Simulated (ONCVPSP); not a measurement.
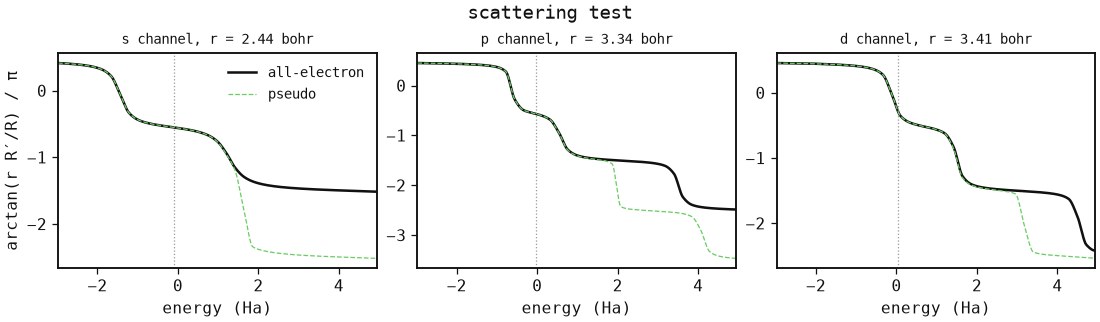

Unwrapped phase arctan(r R′/R) in units of π against energy, all-electron (solid) and pseudo (dashed); the pseudo phase is matched to the all-electron one at the reference energy. Here R(r) is the radial function. A near-vertical step is a level narrower than the spacing of the points behind the curves. The dotted line marks the reference energy of the channel.

Input of ONCVPSP 4.0.1:

```
# ATOM AND REFERENCE CONFIGURATION
# atsym  z   nc   nv     iexc    psfile
  Fr 87.00   13    4        4      upf
#
#   n    l    f
    1    0    2.00
    2    0    2.00
    2    1    6.00
    3    0    2.00
    3    1    6.00
    3    2   10.00
    4    0    2.00
    4    1    6.00
    4    2   10.00
    4    3   14.00
    5    0    2.00
    5    1    6.00
    5    2   10.00
    6    0    2.00
    6    1    6.00
    7    0    0.50
    7    1    0.50
#
# PSEUDOPOTENTIAL AND OPTIMIZATION
# lmax
    2
#
#   l,   rc,      ep,       ncon, nbas, qcut
    0    2.40    0.00    4    7    4.20
    1    3.30    0.00    3    7    3.30
    2    3.35    0.33    4    8    2.70
#
# LOCAL POTENTIAL
# lloc, lpopt,  rc(5),   dvloc0
    4    5    1.85    0.00
#
# VANDERBILT-KLEINMAN-BYLANDER PROJECTORs
# l, nproj, debl
    0    2    1.20
    1    2    3.30
    2    2    0.50
#
# MODEL CORE CHARGE
# icmod, fcfact, rcfact
    3    4.00    1.00
#
# LOG DERIVATIVE ANALYSIS
# epsh1, epsh2, depsh
   -3.00    5.00    0.02
#
# OUTPUT GRID
# rlmax, drl
    6.00    0.01
#
# TEST CONFIGURATIONS
# ncnf
    4
# nvcnf
#   n    l    f
    4
    6    0    2.00
    6    1    6.00
    7    0    1.00
    7    1    0.00
#
    4
    6    0    2.00
    6    1    6.00
    7    0    0.00
    7    1    0.00
#
    4
    6    0    2.00
    6    1    6.00
    7    0    0.50
    7    1    0.00
#
    4
    6    0    1.00
    6    1    6.00
    7    0    1.00
    7    1    0.00
#
```

Launched with:
```bash
oncvpsp.x < Fr.dat > Fr.out
```

Functional and relativity: PBE, scalar-relativistic.

In the d channel the program set the typed energies aside and used 0.050, 0.550 Ha.

> Over which energies does the pseudo-atom scatter like the all-electron atom (phases within 0.05 rad)?

s: up to about 1.2 Ha; p: up to about 1.6 Ha; d: up to about 1.4 Ha.

> Is there a sign of a ghost state?

Going away from the reference energies, the phases part by more than π/2 in: s at about 1.6 Ha (above its reference energy, pseudo phase lower, at the flagged ghost); p at about 2.0 Ha (above its reference energy, pseudo phase lower); d at about 3.2 Ha (above its reference energy, pseudo phase lower). Such a step is either a state that only one of the two atoms has or an ordinary level shifted in energy. The separate test gives: no bound ghost flagged; GHOST(+) flagged for s at 44.0 eV.

Timing: the ONCVPSP run behind this needed 4.7 s (wall time) on one thread (processor not recorded).
